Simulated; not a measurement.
# Where Na sits on Al(100)

Na atoms on one face of an Al(100) slab of four planes, one for every nine atoms of the outermost plane. The atoms were relaxed with PBE. Deeper planes are drawn paler.

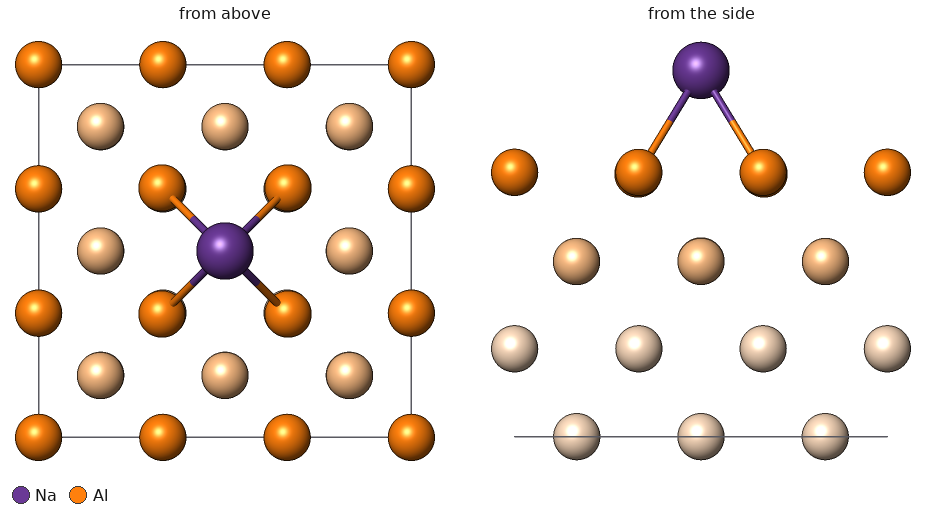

Each Na sits in a hollow between four atoms, 2.37 Å above the outermost plane of Al, with Na–Al distances of 3.15 Å. Whether another site would be lower in energy isn't told by this run.

Cost of the run (relaxation of atoms, PBE, NaAl36, 37 atoms, k-mesh 4×4×1, cutoff 420 eV): 4.8 min of wall time on 4 threads of Arm Neoverse N1, shared host.
